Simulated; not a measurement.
## PtCSeS: single-point calculation

System: PtCSeS (slab, 4 atoms in the cell).
Method: DFT PBE+D3(BJ), scalar-relativistic, plane waves, PAW, spin-polarised.

Figures and captions count atoms from 1; the log counts them from 0 in places.

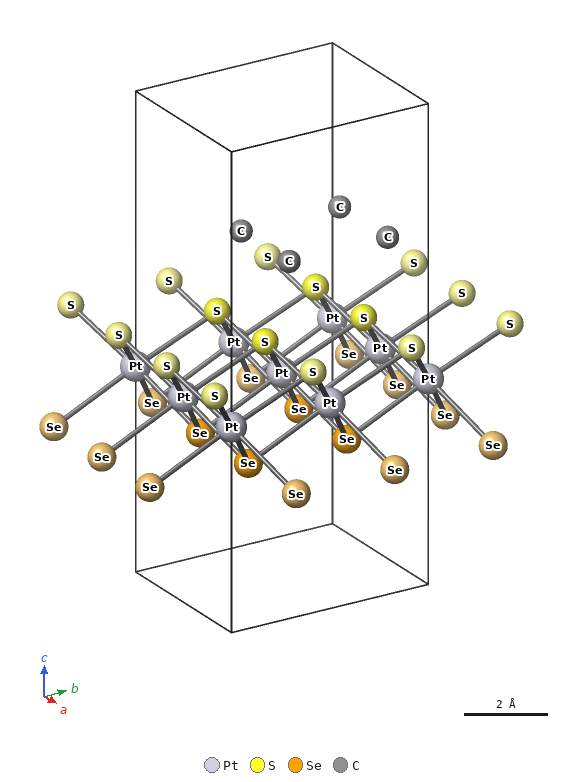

*The input geometry (ball-and-stick view of the 2 × 2 repeat of the cell, with the vacuum cut short, seen slightly off an axis; neighbours outside the cell are drawn fainter).*

### The input
```yaml
crystal:
  lattice:
    - [3.6222162122, 0.0, 0.0]
    - [-1.8111081061, 3.1369312578, 0.0]
    - [0.0, 0.0, 19.5721698016]
  atoms:
    - { symbol: Pt, position: [0.0, 0.0, 0.2735410264] }
    - { symbol: S, position: [0.3333333333, 0.6666666667, 0.335791579] }
    - { symbol: Se, position: [0.6666666667, 0.3333333333, 0.2043718219] }
    - { symbol: C, position: [0.8333333333, 0.6666666667, 0.4568818834], spin: 2.0 }
basis:
  ecutwfc: 420
kpoints:
  mp_grid: { grid: [9, 9, 1] }
hamiltonian:
  xc: pbe
  dispersion: d3bj
scf:
  occupations: { method: gaussian, width: 0.05 }
output:
  forces: true
  eigenvalues: true
  populations: true
magnetization:
  spin_polarized: true
efield:
  axis: 3
  dipole_correction: true
  ramp_width: 0.04
```

Launched with:
```bash
dft run input.yaml --threads 1 --pin off --max-ram 3072MiB --backend cpu --events-out ev --progress --plain --runs-dir out
```

### What the program printed
```
Engine: dft, x86_64-unknown-linux-gnu
Pseudopotentials: kind: paw
Pseudopotential: Pt, paw, valence charge 18, recommended cutoff 420 eV (normal), Pt.paw
Pseudopotential: S, paw, valence charge 6, recommended cutoff 420 eV (normal), S.paw
Pseudopotential: Se, paw, valence charge 16, recommended cutoff 420 eV (normal), Se.paw
Pseudopotential: C, paw, valence charge 4, recommended cutoff 420 eV (normal), C.paw
Functional definition: PBE
  parameter kappa = 0.804
  parameter beta = 0.06672455060314922
  exchange = pbe_x(kappa = kappa, mu = beta*pi^2/3)
  correlation = pbe_c(beta = beta)
Crystal: 4 atoms, lattice volume = 222.392 Å³
Basis set: ecut = 420 eV, 4289 PW (Γ), exchange–correlation on 50×50×270 points (8 copies of the dense FFT grid, shifted against one another)
Bands: 28, of which v1, the nominal top of the filled ones, is band 22 counted from 1 (21 counted from 0)
Symmetry: 2 space group operations
k-points: 25 of 81 (time reversal used)
Non-local potential: Pt, projectors of the file, l = 0: 3, l = 1: 2, l = 2: 2, l = 3: 1
Non-local potential: S, projectors of the file, l = 0: 2, l = 1: 2, l = 2: 2
Non-local potential: Se, projectors of the file, l = 0: 2, l = 1: 2, l = 2: 3, l = 3: 1
Non-local potential: C, projectors of the file, l = 0: 2, l = 1: 2, l = 2: 1
PAW form: soft (Blöchl's): semilocal exchange-correlation on the pseudo side does not see the compensation charge
PAW one-centre angular grid: Pt, 590 points (default); XC on 64 Gauss nodes
PAW one-centre angular grid: S, 110 points (default); XC on 64 Gauss nodes
PAW one-centre angular grid: Se, 590 points (default); XC on 64 Gauss nodes
PAW one-centre angular grid: C, 110 points (default); XC on 64 Gauss nodes
Starting moments: Σ|m| = 2 μB on 1 of 4 sites
Initial wavefunctions: pseudopotential atomic-orbital guess
Functional: x = pbe(κ = 0.804, μ = 0.2195149727645171), c = pbe(β = 0.06672455060314922)
SCF iter   1: F=—  HF=-19140.937077 eV  |F-HF|=—  |Δ(HF+E_count)|=         —  Δρ=2.52e-2 (↑2.52e-2 ↓2.44e-2)  dr2=8.13e0  dr2_m=2.38e-2  M=2.000 μB ∫|m|=2.192 μB  β_m=1.00  ethr=3.10e-3  p=0.000 e·Å  D=4.69e-6 V/Å  ΔV_dip=-0.00 eV  dr2_dipole=5.92e-1  V_vac-E_F(+/−)=5.40/5.40 eV  ⟨swp⟩=8.3  Hψ=6902  notcnv=0
Mixer restart at iter 1: flushing history
efield: sawtooth ramp at fractional position 0.8106 (placed from the atoms, in the widest stretch of the axis that holds none; the zero of the levels goes with the place), width 0.0400; the density the first Hamiltonian is built on has a dipole p = 0.000 e·Å; the dipole correction subtracts the counter field D = 4.69e-6 V/Å, which shifts the + side's vacuum level by -0.00 eV against the − side's; the planar-averaged density in the ramp window peaks in size at 9.0e-6 e/Å³
preconditioner: auto → LDOS  [metal: Δε(μ)=0.040 eV  Ē_g=8.245 eV  σ=0.050 eV  W_gap=0.37  n_scr=30 (ndim 8)  ℏωp=12.7 eV  f_vac=0.592  D(μ)=3.87/eV (n_scr^D=10)]
spin=Collinear: LDOS preconditioning applied to the charge; magnetization (m = ρ↑ − ρ↓) channel mixes plain (no charge-response kernel on spin).
SCF iter   2: F=—  HF=-19140.212122 eV  |F-HF|=—  |Δ(HF+E_count)|=   7.25e-1  Δρ=1.43e-2 (↑1.37e-2 ↓1.43e-2)  dr2=3.10e0  dr2_m=3.79e-3  M=2.000 μB ∫|m|=2.163 μB  β_m=0.45  ethr=3.10e-3  p=-0.001 e·Å  D=-1.10e-3 V/Å  ΔV_dip=0.02 eV  dr2_dipole=4.53e-1  V_vac-E_F(+/−)=5.43/5.41 eV  ⟨swp⟩=2.2  Hψ=2537  notcnv=0  defer=60
density mixer auto → msr1: a metal under ldos (density of states about μ 0.96 of a free-electron gas's, 30 screened modes)
SCF iter   3: F=—  HF=-19139.895486 eV  |F-HF|=—  |Δ(HF+E_count)|=   3.17e-1  Δρ=4.86e-3 (↑4.07e-3 ↓4.86e-3)  dr2=3.07e-1  dr2_m=1.95e-2  M=2.000 μB ∫|m|=2.137 μB  β_m=0.60  ethr=3.10e-3  p=-0.036 e·Å  D=-2.96e-2 V/Å  ΔV_dip=0.58 eV  dr2_dipole=8.69e-2  V_vac-E_F(+/−)=5.52/4.94 eV  ⟨swp⟩=2.1  Hψ=2163  notcnv=0  defer=61
SCF iter   4: F=—  HF=-19139.889138 eV  |F-HF|=—  |Δ(HF+E_count)|=   6.35e-3  Δρ=2.48e-3 (↑2.48e-3 ↓1.67e-3)  dr2=2.26e-2  dr2_m=6.35e-3  M=2.000 μB ∫|m|=2.108 μB  β_m=0.70  ethr=6.97e-4  p=-0.060 e·Å  D=-4.88e-2 V/Å  ΔV_dip=0.95 eV  dr2_dipole=8.56e-3  V_vac-E_F(+/−)=5.78/4.83 eV  ⟨swp⟩=2.1  Hψ=2008  notcnv=0  defer=60
SCF iter   5: F=—  HF=-19139.896095 eV  |F-HF|=—  |Δ(HF+E_count)|=   6.96e-3  Δρ=9.40e-4 (↑9.40e-4 ↓5.93e-4)  dr2=1.41e-2  dr2_m=4.35e-4  M=2.000 μB ∫|m|=2.098 μB  β_m=0.64  ethr=5.14e-5  p=-0.080 e·Å  D=-6.52e-2 V/Å  ΔV_dip=1.28 eV  dr2_dipole=1.24e-3  V_vac-E_F(+/−)=5.94/4.66 eV  ⟨swp⟩=2.2  Hψ=2206  notcnv=0  defer=60
SCF iter   6: F=—  HF=-19139.895362 eV  |F-HF|=—  |Δ(HF+E_count)|=   7.33e-4  Δρ=4.47e-4 (↑4.47e-4 ↓2.42e-4)  dr2=8.31e-4  dr2_m=1.10e-4  M=2.000 μB ∫|m|=2.095 μB  β_m=0.68  ethr=3.21e-5  p=-0.077 e·Å  D=-6.27e-2 V/Å  ΔV_dip=1.23 eV  dr2_dipole=2.14e-4  V_vac-E_F(+/−)=5.98/4.76 eV  ⟨swp⟩=2.0  Hψ=2045  notcnv=0  defer=60
SCF iter   7: F=—  HF=-19139.895497 eV  |F-HF|=—  |Δ(HF+E_count)|=   1.35e-4  Δρ=1.96e-4 (↑1.96e-4 ↓8.84e-5)  dr2=8.50e-5  dr2_m=2.56e-5  M=2.000 μB ∫|m|=2.095 μB  β_m=0.78  ethr=1.89e-6  p=-0.080 e·Å  D=-6.49e-2 V/Å  ΔV_dip=1.27 eV  dr2_dipole=5.04e-10  V_vac-E_F(+/−)=6.01/4.74 eV  ⟨swp⟩=2.0  Hψ=1989  notcnv=0  defer=60
SCF iter   8: F=—  HF=-19139.895520 eV  |F-HF|=—  |Δ(HF+E_count)|=   2.33e-5  Δρ=5.02e-5 (↑5.02e-5 ↓3.08e-5)  dr2=1.60e-5  dr2_m=1.41e-6  M=2.000 μB ∫|m|=2.095 μB  β_m=0.71  ethr=1.93e-7  p=-0.081 e·Å  D=-6.57e-2 V/Å  ΔV_dip=1.29 eV  dr2_dipole=7.12e-7  V_vac-E_F(+/−)=6.02/4.73 eV  ⟨swp⟩=2.0  Hψ=2007  notcnv=0  defer=60
SCF iter   9: F=—  HF=-19139.895518 eV  |F-HF|=—  |Δ(HF+E_count)|=   1.65e-6  Δρ=1.93e-5 (↑1.93e-5 ↓1.54e-5)  dr2=3.45e-6  dr2_m=2.12e-7  M=2.000 μB ∫|m|=2.095 μB  β_m=0.71  ethr=3.63e-8  p=-0.081 e·Å  D=-6.57e-2 V/Å  ΔV_dip=1.29 eV  dr2_dipole=4.18e-7  V_vac-E_F(+/−)=6.02/4.74 eV  ⟨swp⟩=2.0  Hψ=2005  notcnv=0  defer=60
SCF iter  10: F=—  HF=-19139.895519 eV  |F-HF|=—  |Δ(HF+E_count)|=   5.84e-7  Δρ=6.35e-6 (↑6.35e-6 ↓5.49e-6)  dr2=2.10e-7  dr2_m=3.84e-8  M=2.000 μB ∫|m|=2.096 μB  β_m=0.78  ethr=7.85e-9  p=-0.081 e·Å  D=-6.57e-2 V/Å  ΔV_dip=1.29 eV  dr2_dipole=2.18e-8  V_vac-E_F(+/−)=6.02/4.74 eV  ⟨swp⟩=2.0  Hψ=1859  notcnv=0  defer=60
SCF iter  11: F=—  HF=-19139.895519 eV  |F-HF|=—  |Δ(HF+E_count)|=   1.41e-7  Δρ=3.61e-6 (↑3.61e-6 ↓2.06e-6)  dr2=5.60e-8  dr2_m=8.02e-9  M=2.000 μB ∫|m|=2.096 μB  β_m=0.75  ethr=4.78e-10  p=-0.081 e·Å  D=-6.57e-2 V/Å  ΔV_dip=1.29 eV  dr2_dipole=3.35e-9  V_vac-E_F(+/−)=6.02/4.74 eV  ⟨swp⟩=2.0  Hψ=2005  notcnv=0  defer=60
SCF iter  12: F=-19139.895519 eV  HF=-19139.895519 eV  |F-HF|=1.74e-8  |Δ(HF+E_count)|=   7.38e-9  Δρ=1.53e-6 (↑1.53e-6 ↓9.94e-7)  dr2=2.17e-8  dr2_m=1.45e-9  M=2.000 μB ∫|m|=2.096 μB  ethr=1.27e-10  p=-0.081 e·Å  D=-6.57e-2 V/Å  ΔV_dip=1.29 eV  dr2_dipole=5.47e-9  V_vac-E_F(+/−)=6.02/4.74 eV  ⟨swp⟩=8.6  Hψ=6219  notcnv=0
SCF 1 converged in 12 iterations: F = -19139.895519 eV  dr2 = 2.17e-8
  greatest PAW one-centre occupation: 1.000 electrons in one spin orbital (limit 2), on the Pt atom at site 0 (counted from 0), in its partial waves of l = 0
```

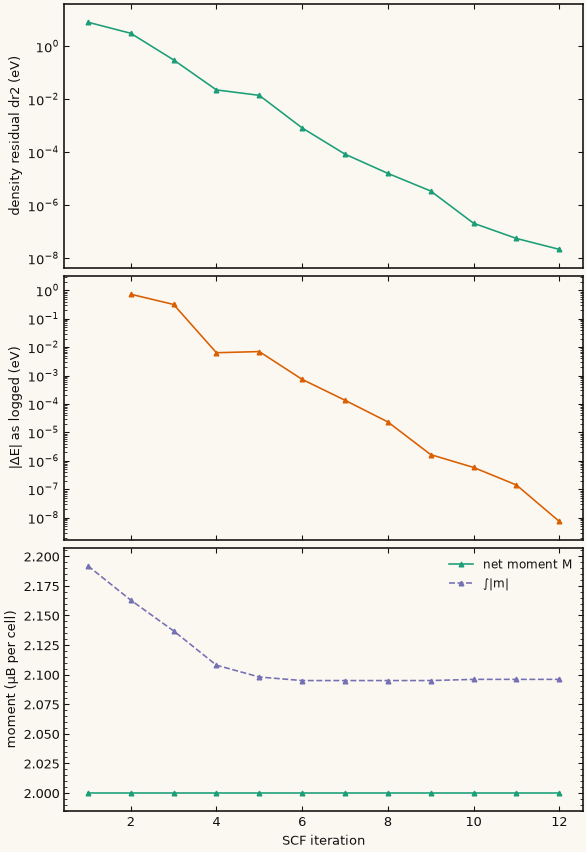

*Convergence of the self-consistent field: density residual dr2, size of the energy change and magnetic moment against the SCF iteration.*

The residual falls at every step. The net moment stays at 2.0 μB per cell.

```
SCF converged after 12 iterations
Magnetization: 2.0000 μB (23.0000 up, 21.0000 down)
Absolute magnetization: 2.0930 μB (∫|ρ↑−ρ↓|, with the PAW one-centre terms)
Spin contamination: 0.0387 ħ² per cell (⟨S²⟩ above its minimum at these occupations)
Per-site moments (μB) at R_I (Å): [(0.07079818257837653, 0.9983803312587066), (-0.030337391171222108, 0.9983803312587066), (0.0360691606331744, 1.0276330135572116), (1.5779979914625608, 1.2303992419862337)]
Free energy (F): -19139.895519 eV
Harris-Foulkes:  -19139.895519 eV  (|F-HF|=1.74e-8)
Internal energy: -19139.892156 eV  (E = F + TS)
E sigma→0 (E₀):  -19139.893838 eV
Entropy (-TS):   -0.003363 eV (-0.841 meV/atom)
Fermi energy:    -0.350761 eV
Dipole field:    D = -0.065813 V/Å  (p = -0.080886 e·Å, saw-weighted, corrected)
Work function:   Φ+ = 6.0251 eV   Φ− = 4.7370 eV
Levels:          The Fermi level and band energies are counted from a zero that moves with the ramp; work functions are not
--- Per-component energies (eV) ---
  E_band       = -1159.718291
  E_kinetic    = 933.804226
  E_local      = -33207.606284  (includes V_loc(G=0)·N_el)
  E_nonlocal   = -338.242930
  E_hartree    = 16037.598107
  E_xc         = -505.344839
  E_vxc        = -540.035582  (∫ρ·V_xc dr)
  E_paw        = -12063.086009  (= ΣΔE_a)
  E_vpaw       = -79.613183  (= ΣTr[D̂ρ^β])
  E_aug_tail   = -0.000386  (compensation charges beyond the density's cutoff)
  E_efield     = 0.002662  (sawtooth field / dipole correction)
  E_vefield    = -3.229922  (∫n·V_field dr)
  E_ewald      = 10004.041719
  E_disp       = -1.058420  (pairwise vdW)
  E_smearing   = -0.003363  (= −TS)
  E_closure    = 0.000000  (closes the sum)
  Σ components = -19139.895519   (vs F -19139.895519, Δ=0.00e0)
--- Forces (eV/Å), atoms counted from 1 ---
  atom   1  Pt     0.00000000     0.01679257     0.17395123
  atom   2  S      0.00000000    -0.01096044     0.39263975
  atom   3  Se     0.00000000     0.05108302    -0.10097437
  atom   4  C      0.00000000    -0.05693671    -0.46559371
  max |Σ_I F_I| component: 2.29e-5 eV/Å
--- Band table (eV; the first three rows and the last of 50) ---
  k-point 0 ↑: bands = ["-99.7241", "-53.9568", "-53.9523", "-53.8980", "-48.6318", "-48.6316", "-48.5953", "-48.5947", "-48.5808", "-15.3926", "-13.4371", "-9.7771", "-6.6013", "-6.6011", "-6.4272", "-4.1423", "-4.1387", "-2.4785", "-2.2625", "-1.4861", "-1.4270", "-0.2947", "0.0372", "0.1412", "1.8014", "1.8650", "3.6493", "4.5189"]
  k-point 1 ↑: bands = ["-99.7241", "-53.9586", "-53.9528", "-53.8979", "-48.6318", "-48.6315", "-48.5953", "-48.5947", "-48.5808", "-15.2499", "-13.4487", "-9.7234", "-6.6316", "-6.5158", "-6.2727", "-4.3611", "-4.2484", "-2.8563", "-2.1021", "-1.5160", "-1.4548", "-0.2942", "-0.0702", "0.0913", "1.1004", "1.6808", "3.9350", "5.1328"]
  k-point 2 ↑: bands = ["-99.7240", "-53.9632", "-53.9540", "-53.8974", "-48.6318", "-48.6313", "-48.5952", "-48.5948", "-48.5806", "-14.8559", "-13.4811", "-9.5788", "-6.6010", "-6.3154", "-5.9451", "-5.1032", "-4.3924", "-3.3666", "-1.8546", "-1.7220", "-1.5991", "-0.7838", "-0.4084", "-0.0360", "0.6189", "1.4587", "4.5394", "5.0536"]
  k-point 24 ↓: bands = ["-99.6794", "-53.9162", "-53.9102", "-53.8350", "-48.6240", "-48.6236", "-48.5883", "-48.5873", "-48.5731", "-14.0467", "-13.5175", "-7.0501", "-6.5419", "-6.1293", "-5.7480", "-5.1129", "-4.8932", "-3.3461", "-2.9155", "-2.5712", "-1.5790", "0.2701", "0.7258", "1.3709", "1.9461", "2.1544", "5.1550", "5.9793"]
--- Löwdin populations: 4 sites ---
  site symbol       q [e]    m [muB]
     0     Pt     17.3944     0.0702
     1      S      6.1470    -0.0614
     2     Se     16.1640     0.0808
     3      C      4.0730     1.9000
  spilling = 0.005038 (of n_electrons = 44.000000)
```

### File populations.tsv
```
# site	symbol	l	j	q_up	q_dn
# orbitals = lowdin
# n_electrons = 44.000000
# spilling = 0.005038
0	Pt	0_5S	-	0.991445	0.991387
0	Pt	0_6S	-	0.381319	0.377723
0	Pt	1_5P	-	2.999047	2.998996
0	Pt	2_5D	-	4.360484	4.293970
1	S	0_3S	-	0.937376	0.919146
1	S	1_3P	-	2.105419	2.185015
2	Se	0_4S	-	0.943743	0.941324
2	Se	1_4P	-	2.178731	2.100329
2	Se	2_3D	-	4.999925	4.999922
3	C	0_2S	-	0.995960	0.987339
3	C	1_2P	-	1.990548	0.099179
```

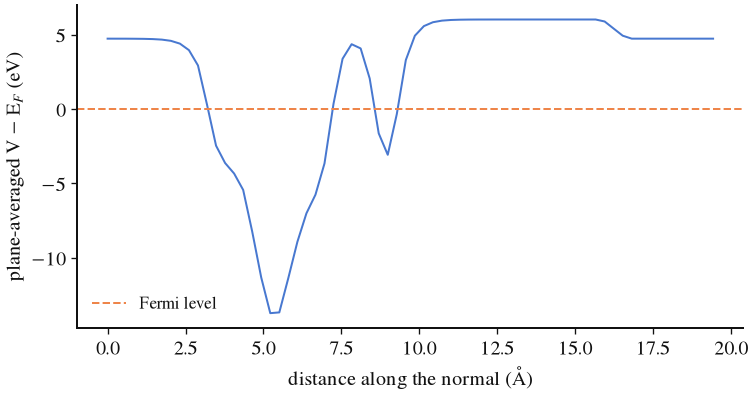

*Plane average of the electrostatic potential energy of an electron across the cell, from the Fermi level.*

The vacuum level lies 6.03 eV above the Fermi level on the upper side and 4.74 eV on the lower.

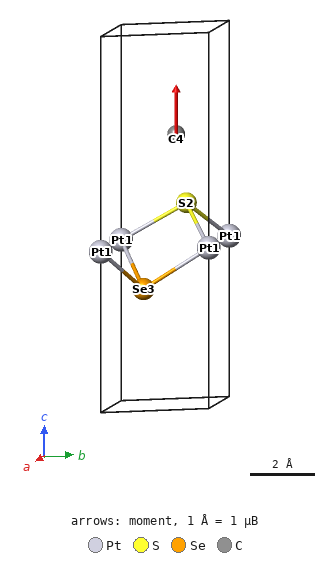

*Magnetic moments of the sites as red arrows (ball-and-stick view of the cell of the calculation, with the vacuum cut short, seen slightly off an axis; atoms are numbered from 1 in the order of the input); small moments hardly show. The run is collinear, so the axis drawn is arbitrary.*

Site moments: C4 (1.58 μB); Pt1 (0.07 μB). They are counted near the atoms and needn't add up to the moment of the cell.

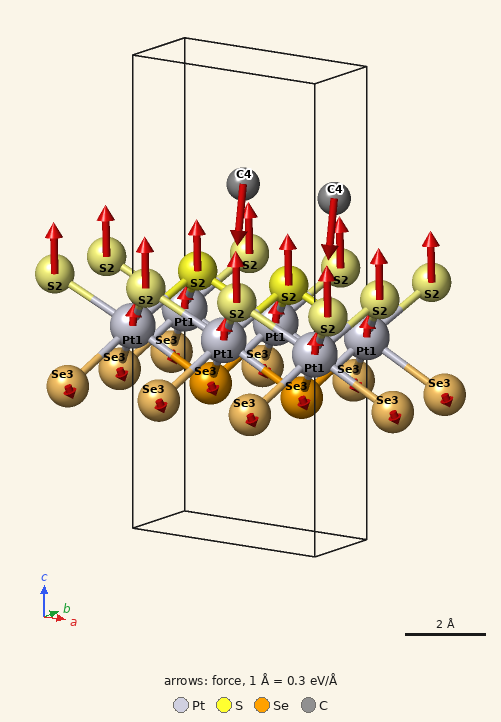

*Forces on the atoms as red arrows (ball-and-stick view of the 2 × 1 repeat of the cell, with the vacuum cut short, seen slightly off an axis; neighbours outside the cell are drawn fainter; atoms are numbered from 1 in the order of the input).*

The largest act on C4 (0.47 eV/Å); S2 (0.39 eV/Å); Pt1 (0.17 eV/Å). The geometry is not a stationary point of this energy.

### Key numbers

```csv
quantity,value
outcome,converged
electrons treated,44
free energy,−19139.8955 eV
"work function, top face",6.03 eV
"work function, bottom face",4.74 eV
Fermi energy,−0.351 eV
gap on the k-point mesh,none (metallic)
net moment of the cell,2.00 μB
integrated absolute moment,2.09 μB
work function (upper face),6.03 eV
largest force (length of the vector),0.469 eV/Å
hardware,"1 thread of Intel Xeon (Granite Rapids), 96 GiB of memory available, shared host"
wall time,22 s
peak memory,0.64 GiB
```

### Notes

Spin–orbit coupling is left out, which matters for Pt.
